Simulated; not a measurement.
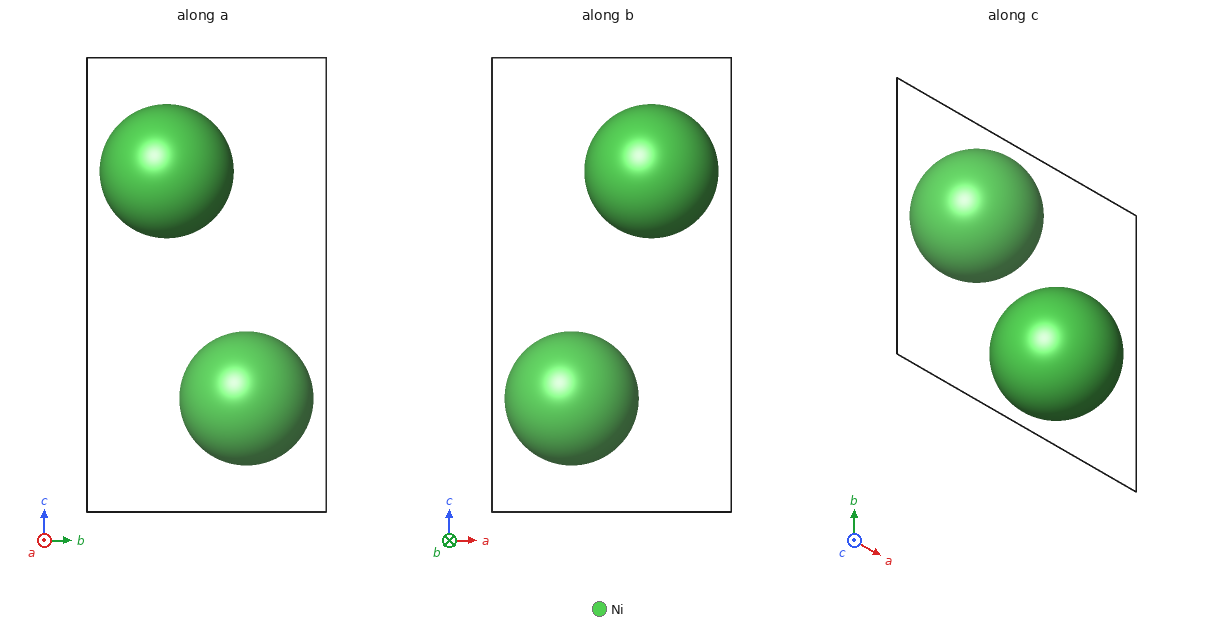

Shown here is a spheres-only view of the crystal, taken along the a axis, along the b axis and along the c axis. The frame is the conventional unit cell; atoms at its boundary are shown with their periodic copies.

Lattice parameters: a = 2.5261 Å, b = 2.5261 Å, c = 4.1563 Å, α = 90.000°, β = 90.000°, γ = 120.000°.

Write down what is shown as a CIF in P1 with every atom of the cell.

```cif
data_structure
_symmetry_space_group_name_H-M 'P 1'
_symmetry_Int_Tables_number 1
_cell_length_a 2.5261
_cell_length_b 2.5261
_cell_length_c 4.1563
_cell_angle_alpha 90.000
_cell_angle_beta 90.000
_cell_angle_gamma 120.000
_cell_volume 22.97
loop_
_atom_site_label
_atom_site_type_symbol
_atom_site_fract_x
_atom_site_fract_y
_atom_site_fract_z
_atom_site_occupancy
Ni1 Ni 0.3333 0.6667 0.2500 1
Ni2 Ni 0.6667 0.3333 0.7500 1
```

The initial geometry was a structure type filled with this element by a generator (whether the element takes this form wasn't checked). Earlier steps of the study may have refined or changed the cell and positions. The program was used for an electronic-structure calculation on it.
